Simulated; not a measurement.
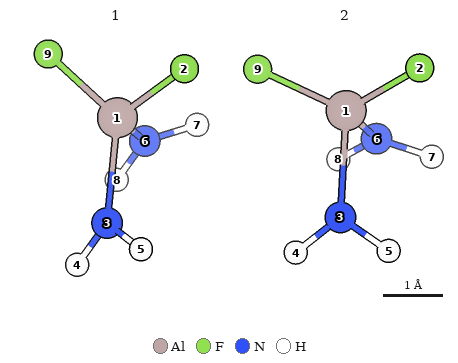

Two geometries of AlN2H4F2 (multiplicity 2), drawn at one scale. One is the start of a relaxation, the other its converged end. A ball-and-stick model, seen from a free direction.

The calculation used UKS B3LYP-D4/def2-SVP. Set-up: collinear spin; force threshold 0.03 eV/Å; at most 50 steps.

> Which one is relaxed?

Structure 2 is the relaxed one. The run was meant to prepare an end point of a later path (reaction) calculation, from a guessed geometry; whether the relaxed structure still is that end point isn't judged here. Over 5 geometry steps the energy falls by 56.1 kJ/mol. Largest force component: 2 eV/Å at the start, 0.025 eV/Å at the end. The largest move after the best rigid fit is that of H7, 0.63 Å. Largest moves by element: H 0.63 Å, F 0.49 Å, Al 0.14 Å, N 0.12 Å. Among the contacts that change: Al1–F9 1.640 → 1.670 Å, Al1–N3 1.866 → 1.872 Å, N3–H5 1.026 → 1.020 Å, Al1–F2 1.666 → 1.671 Å. Bond angles that change, for instance: F2–Al1–F9 93.3° → 119.6°, N3–Al1–F9 121.6° → 111.4°, N6–Al1–F9 120.6° → 111.4°.

Cost: the B3LYP-D4/def2-SVP relaxation behind this (9 atoms in its input) took 13 s of wall time on 4 threads of Arm Neoverse V1, with a peak memory of 0.27 GiB. The host was shared, so the time is rough. The program was a development build.
